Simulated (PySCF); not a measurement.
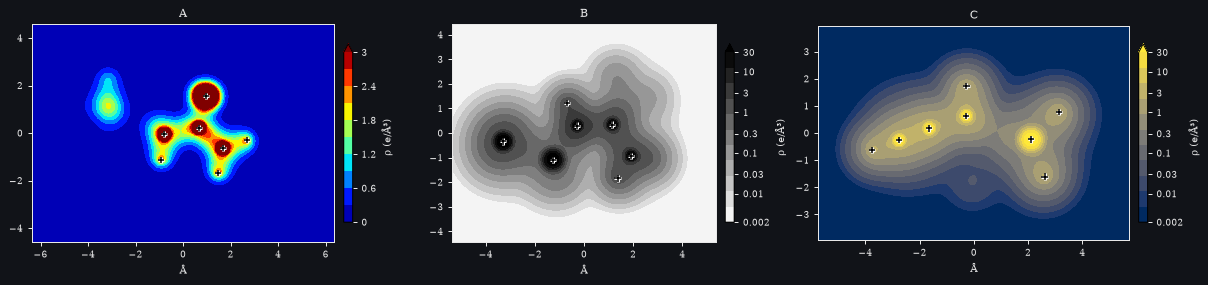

The electron density of 3 systems, each on a plane through atoms (crosses mark nuclei in the plane).

Method: PBE0/pcSseg-1, SCF density, gas phase, non-relativistic (PySCF).

System 1: C5H13NSSi (SMILES CCC1(N[SiH2]S)CC1), the plane of atoms N4, Si5 and S6. Geometry: GFN2-xTB.

```xyz
21

C    -1.9403   -1.3915   -0.0024
C    -1.5180   -0.2361   -0.9054
C    -0.3065    0.4865   -0.3447
N     0.8598   -0.3365   -0.3029
Si    1.9763   -0.4794    0.9763
S     3.3926   -1.9689    0.3346
C    -0.5146    1.4854    0.7474
C    -0.1303    1.9555   -0.6276
H    -1.1205   -2.0949    0.1200
H    -2.2195   -1.0185    0.9803
H    -2.7903   -1.9182   -0.4293
H    -2.3417    0.4719   -1.0091
H    -1.2789   -0.6185   -1.9023
H     1.0205   -0.8210   -1.1746
H     1.3965   -1.0297    2.1948
H     2.7579    0.7309    1.2454
H     4.0460   -1.2035   -0.5252
H     0.2204    1.5543    1.5321
H    -1.5251    1.6636    1.0832
H     0.8765    2.3186   -0.7667
H    -0.8697    2.4671   -1.2244
```

System 2: C7H7NOSi, the plane of atoms H13, Si6 and H14. Geometry: GFN2-xTB.

```xyz
17

C     2.6291   -0.1424   -1.3879
C     1.7864   -0.3601   -0.5652
C     0.7278   -0.6397    0.3668
C    -0.1563   -1.8458    0.0102
O     0.1658   -2.9042   -0.4462
Si   -1.8005   -0.9261    0.4687
C    -0.4031    0.4376    0.4791
C    -0.4568    1.3837   -0.7213
C    -0.2898    1.1881    1.6885
N    -0.2090    1.7616    2.6770
H     3.3866    0.0489   -2.0873
H     1.1615   -0.8369    1.3554
H    -2.8049   -0.7387   -0.5689
H    -2.3364   -1.2670    1.7793
H     0.4435    1.9950   -0.7697
H    -0.5318    0.8152   -1.6465
H    -1.3192    2.0429   -0.6422
```

System 3: C6H11FSi, the plane of atoms F3, C2 and C4. Geometry: GFN2-xTB.

```xyz
19

C    -3.0768   -0.2776   -0.1014
C    -1.7998   -0.6111   -0.1630
F    -1.4811   -1.9111   -0.4123
C    -0.6116    0.2467    0.0376
C     0.3454    0.2158   -1.1649
C     1.6942    0.7601   -0.7088
C     2.1195   -0.0181    0.5394
Si    0.5046   -0.3057    1.5088
H    -3.8544   -1.0060   -0.2439
H    -3.3716    0.7358    0.0926
H    -0.9603    1.2699    0.1934
H     0.4685   -0.8168   -1.4981
H    -0.0573    0.7940   -1.9995
H     2.4373    0.6761   -1.5041
H     1.5873    1.8188   -0.4615
H     2.8852    0.5198    1.0946
H     2.5574   -0.9714    0.2414
H     0.3163    0.5896    2.6542
H     0.2873   -1.6996    1.8880
```

Which map belongs to which system?

Answer. Panel A is system 3, C6H11FSi: the plane holds C, F and H. C–C (1.32 Å): the density is about 2.4 e/Å³ at the midpoint. Panel B is system 1, C5H13NSSi: the plane holds C, N, Si, S and H. C–N (1.43 Å): ρ at the midpoint is about 2 e/Å³. Panel C is system 2, C7H7NOSi: the plane holds C, Si and H. C–C (1.20 Å): the density is about 2.7 e/Å³ at the midpoint.

Run times: 3 timed runs behind this (PBE0/pcSseg-1 NMR shielding; inputs of 17 to 21 atoms) took 77 to 92 s of wall time each, on one thread of Arm Neoverse N1. The hosts were shared with other jobs, which can slow a run.
